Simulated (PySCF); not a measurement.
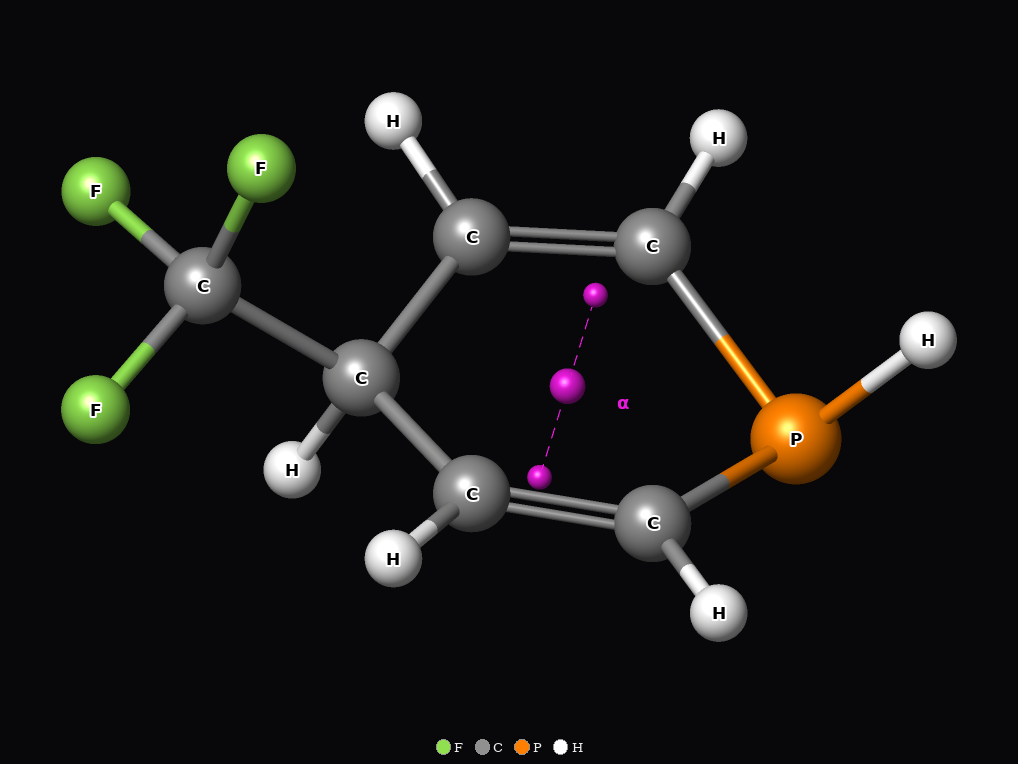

The small points mark where nucleus-independent chemical shifts (NICS) were computed: at the centre of each lettered ring and 1 Å above and below it. Computed geometry: PBE0-D3(BJ)/def2-SVP optimisation. No frequency run is at hand to confirm it as a minimum. Level of theory: GIAO ωB97X-D/pcSseg-1 NMR shielding, non-relativistic, gas phase (PySCF 2.14.0).

Give NICS(0), NICS(1) and the out-of-plane component NICS(1)zz for each ring (means of the two sides).

| ring | members | NICS(0) | NICS(1) | NICS(1)zz |
| --- | --- | --- | --- | --- |
| α | C5P | −0.2 | −1.7 | 1.6 |

Values in ppm.

What do the values say about the ring currents?

Ring α: weak, as in a non-aromatic ring. NICS is one index among several.

The wB97X-D/pcSseg-1 NMR shielding run behind this (16 atoms in its input) took 51 s of wall time on one thread of Arm Neoverse V2, with a peak memory of 1.1 GiB. The host was shared, so the time is rough.
